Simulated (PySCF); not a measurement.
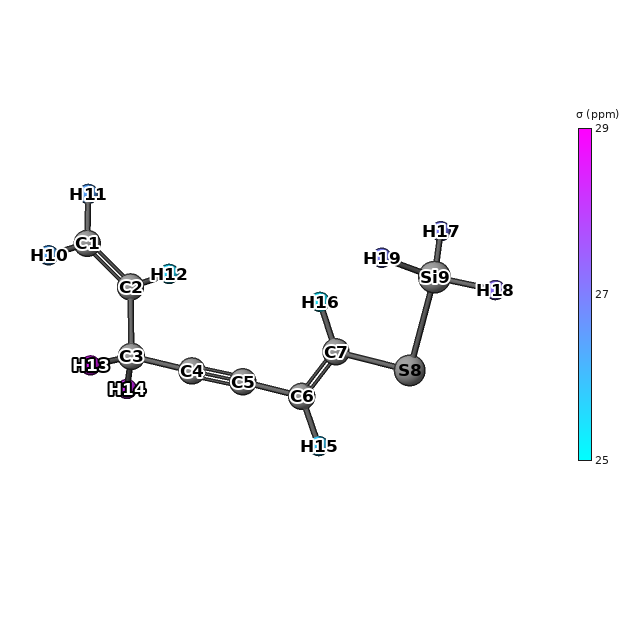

Atoms are coloured by their isotropic NMR shieldings (H only, the others grey). The computed structure is the end point of a GFN2-xTB optimisation. No frequency run is at hand to confirm it as a minimum. Method: GIAO PBE0/pcSseg-1 NMR shielding, non-relativistic, gas phase (PySCF 2.14.0).

Give the isotropic NMR shieldings of the H atoms atom by atom.

```json
{"atom": "H10", "σ (ppm)": "26.31"}
{"atom": "H11", "σ (ppm)": "26.39"}
{"atom": "H12", "σ (ppm)": "25.56"}
{"atom": "H13", "σ (ppm)": "28.58"}
{"atom": "H14", "σ (ppm)": "28.33"}
{"atom": "H15", "σ (ppm)": "25.81"}
{"atom": "H16", "σ (ppm)": "25.40"}
{"atom": "H17", "σ (ppm)": "26.97"}
{"atom": "H18", "σ (ppm)": "27.25"}
{"atom": "H19", "σ (ppm)": "26.98"}
```

The geometry is semi-empirical. Around Si such bond lengths and angles can be off by a tenth of an ångström or more and by several degrees, and values that hang on the shape move with them.

Cost: the PBE0/pcSseg-1 NMR shielding run behind this (19 atoms in its input) took 79 s of wall time on one thread of Arm Neoverse N1, with a peak memory of 0.95 GiB. The host was shared with other jobs.
